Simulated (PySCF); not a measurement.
C$_{5}$H$_{4}$OS

The calculation's input:

```
{"job": {"xc": "WP04", "basis": "pcSseg-1", "solvent": "chloroform", "kind": "nmr", "pop": true}, "charge": 0, "multiplicity": 1}
O     -2.826798    -0.499171    -0.635824
C     -2.139986     0.305125    -0.054464
C     -0.679020     0.235233    -0.000686
C      0.128254    -0.727085    -0.573541
C      1.501372    -0.498515    -0.330258
C      1.716834     0.633683     0.423034
S      0.259246     1.421318     0.837507
H     -2.593828     1.170884     0.491642
H     -0.288681    -1.558208    -1.143255
H      2.307664    -1.137539    -0.691994
H      2.670816     1.043191     0.754002
```

Command:

```sh
OMP_NUM_THREADS=1 python ens_run.py task.json out
```

Geometry: PBE0-D3(BJ)/def2-SVP.

Level of theory: PySCF 2.14.0, WP04/pcSseg-1, SCF density, in a chloroform solvent model, non-relativistic.

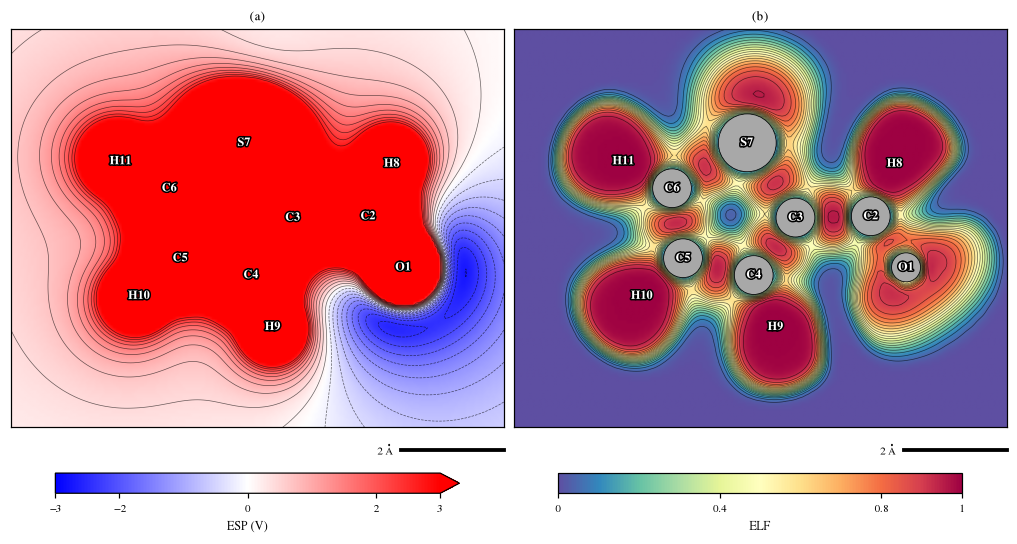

Figure 1. (a) molecular electrostatic potential; (b) electron localisation function on the molecular plane. Grey discs cover the atomic cores in the ELF map.

> What do the fields say about this system?

- The plane passes through O, C, S and H nuclei.
- C–O (1.21 Å): the ELF peaks at about 0.85 between the atoms: a short, multiple covalent bond.
- C–C (1.38 Å): the ELF peaks at about 0.95 between the atoms; a covalent bond.
- C–S (1.71 Å): the ELF peaks at about 0.90 between the atoms, as expected for localised, covalent bonding.
- C–H (1.09 Å): the ELF climbs to about 1 towards the hydrogen, as it does in any bond to H: an ordinary covalent bond to hydrogen.
- C–C (1.46 Å): the ELF peaks at about 0.95 between the atoms; a shared electron pair.
- The ELF also peaks beside O1 and S7, away from the bonds: lone-pair regions.
- In this plane, outside the dense part of the molecule, the potential is most negative (−2.7 V) near O1.

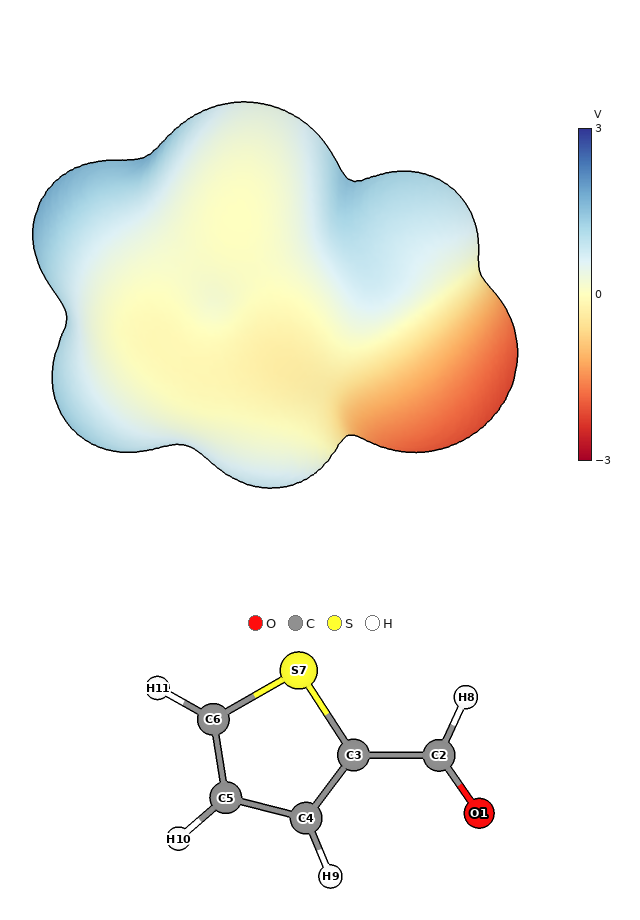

Figure 2. The electrostatic potential painted on the density surface at 0.002 e/bohr³, seen at a tilt; the colour scale runs from red (negative) to blue (positive). The bare structure is drawn below in the same view.

> Where is the surface potential most negative and most positive?

The most negative region (about −2.1 V, or −48 kcal/mol for a unit charge) lies over O1, the most positive (about +1.7 V, or +39 kcal/mol for a unit charge) over S7 and H11. O1 is a likely acceptor of a hydrogen bond.

> What dipole moment does the calculation give?

Its dipole moment is 4.47 D.

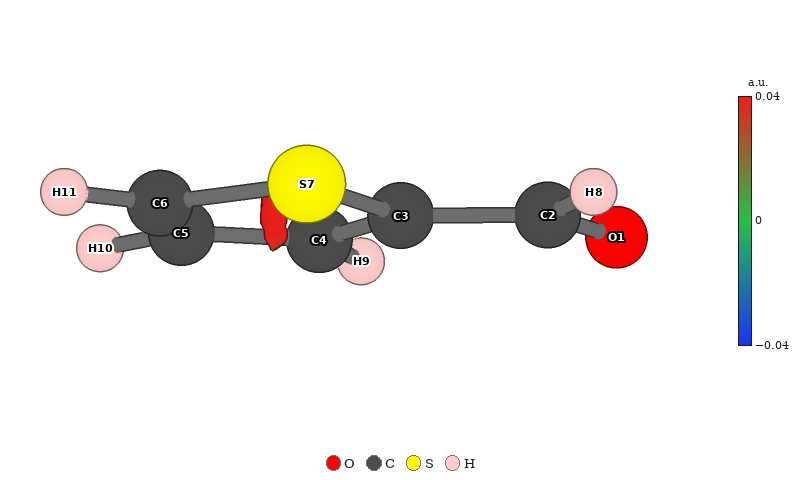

Figure 3. Non-covalent interaction (NCI) plot: the surface where the reduced density gradient is 0.4, for densities under 0.05 a.u., coloured by sign(λ₂)ρ; seen from one side.

> Identify the weak interactions.

Inside the ring or cage of C3, C4, C5, C6 and S7: steric crowding (red).

The WP04/pcSseg-1 NMR shielding run behind this (11 atoms in its input) took 17 s (wall time) on one thread of Arm Neoverse V2, with a peak memory of 0.82 GiB. The host was shared, so the time is rough.
